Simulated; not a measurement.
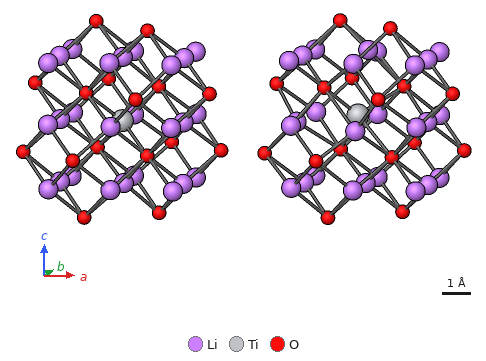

Two geometries of a defect cell of composition Li$_{63}$TiO$_{32}$, drawn at one scale. One is the start of a relaxation, the other its converged end. The picture is a ball-and-stick view of the atoms within 4.2 Å of the atom that moves most (axes of the cell of the calculation (origin shifted)), seen slightly off an axis.

The calculation used an electronic-structure code, DFT, PBEsol, PAW, plane waves. Settings: plane-wave cutoff 420 eV; k-point mesh 1 × 1 × 1; mesh shifted by (0.25, 0.25, 0.25); collinear spin; atoms relaxed in a fixed cell; force threshold 0.03 eV/Å; at most 80 steps.

Question: Which geometry has the lower energy?

Answer: The right one is the relaxed one. The atoms of the start lie slightly off their symmetric places, so part of the fall in energy undoes that. After 8 geometry steps the energy has fallen by 1.706 eV per cell of the calculation. The largest force component goes from 1.5 to 0.015 eV/Å. The Ti atom moves most: 0.39 Å along [−1 −1 1]. By element the largest moves are Ti 0.39 Å, Li 0.32 Å, O 0.29 Å. The cell stays as it was. Among the contacts that change: Li–O 1.953 → 2.378 Å, Li–O 1.961 → 2.358 Å, Li–O 2.006 → 2.294 Å, Li–Ti 2.258 → 2.528 Å. Among the angles between lasting bonds that change: O–Ti–O 110.5° → 97.0°, O–Ti–O 108.8° → 121.1°, O–Ti–O 107.9° → 96.7°. Cost: 8.6 s on 1 × NVIDIA GB200 with 8 threads of Arm Neoverse-V2, peak memory 1.9 GiB.
